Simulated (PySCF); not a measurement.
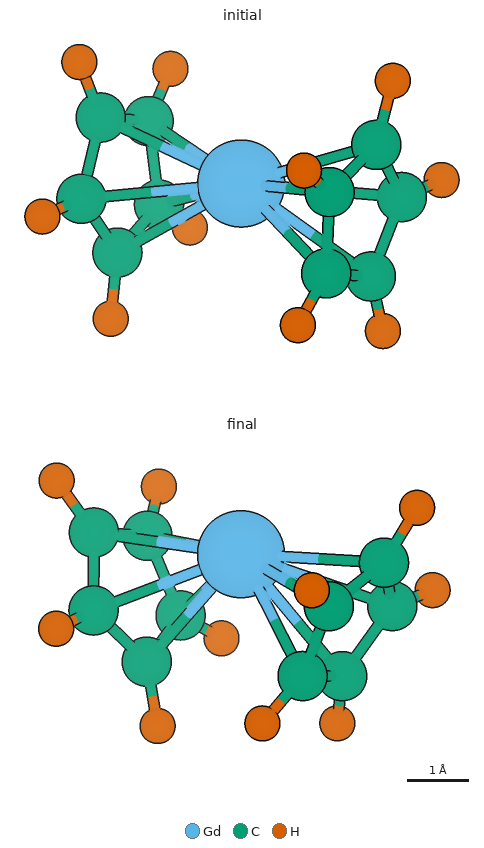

The structure of C$_{10}$H$_{10}$Gd (charge +1) before (top) and after (bottom) a relaxation, at one scale.

Style: ball-and-stick. Shown at a tilt.

The start is a saddle point found before, displaced along its imaginary mode.

Theory: RKS r2SCAN, Gd lcecp-1-SVP with ECP53, C def2-SVP, H def2-SVP; non-relativistic Hamiltonian with scalar-relativistic core potentials; density fitting in PySCF 2.14.0. 

**Describe what moved and what it gained.**

The energy falls by 0.301 eV in 16 geometry steps. Largest force component: 0.17 eV/Å at the start, 0.0099 eV/Å at the end. An H atom moves most after the best rigid fit: 0.95 Å. By element the largest moves are H 0.95 Å, Gd 0.65 Å, C 0.59 Å. Near-neighbour distances that change, for instance: C–Gd 2.680 → 2.612 Å, C–Gd 2.671 → 2.632 Å, C–C 1.428 → 1.421 Å, C–H 1.098 → 1.093 Å.

Timing: a run of the PySCF calculation behind this (21 atoms in its input) needed 6.6 min on 4 threads of Arm Neoverse V2. The host was shared, so the time is rough.
